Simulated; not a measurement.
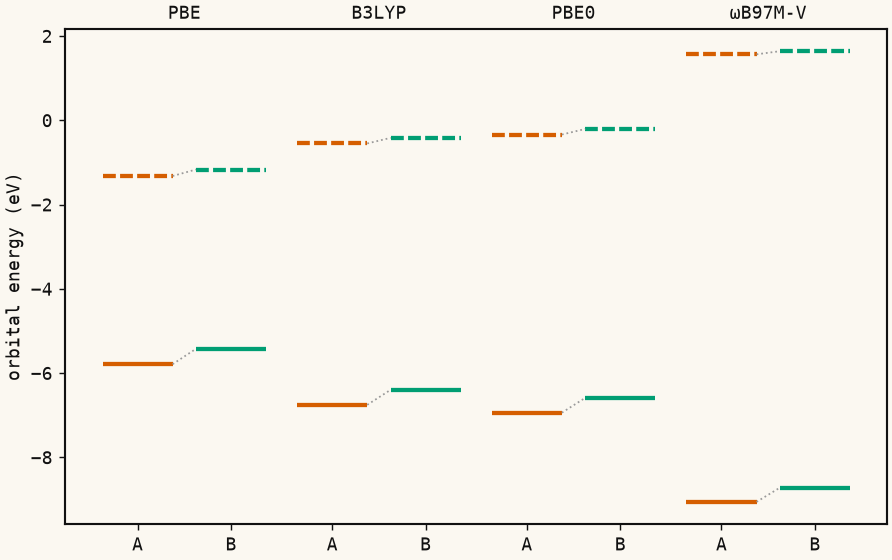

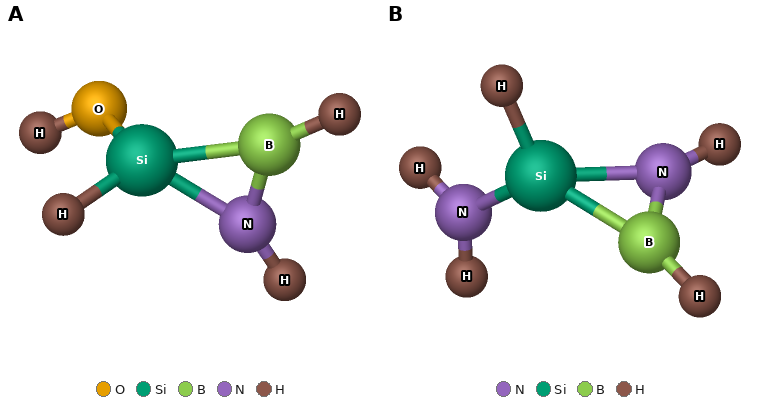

One change: A, BSiNH₄O (SMILES O[Si@@H]1BN1), becomes B, BSiN₂H₅ (SMILES N[Si@H]1BN1). OH on Si is replaced by NH₂. HOMO (solid) and LUMO (dashed) computed in def2-TZVPP at PBE0-D4/def2-TZVP geometries, both minima by their frequencies, gas phase. Empty levels above zero depend strongly on the basis.

What does the change do to HOMO and LUMO?

PBE: the HOMO rises by 0.37 eV, the LUMO rises by 0.15 eV, and the separation goes from 4.47 to 4.26 eV. B3LYP: the HOMO rises by 0.36 eV, the LUMO rises by 0.13 eV, and the separation goes from 6.20 to 5.98 eV. PBE0: the HOMO rises by 0.35 eV, the LUMO rises by 0.13 eV, and the separation goes from 6.60 to 6.38 eV. ωB97M-V: the HOMO rises by 0.34 eV, the LUMO rises by 0.07 eV, and the separation goes from 10.62 to 10.36 eV.

Do the functionals agree on the effect?

They agree on the direction for both levels; the HOMO shift lies between 0.34 and 0.37 eV and the LUMO shift between 0.07 and 0.15 eV, while the separations themselves differ by up to 6.2 eV between functionals.
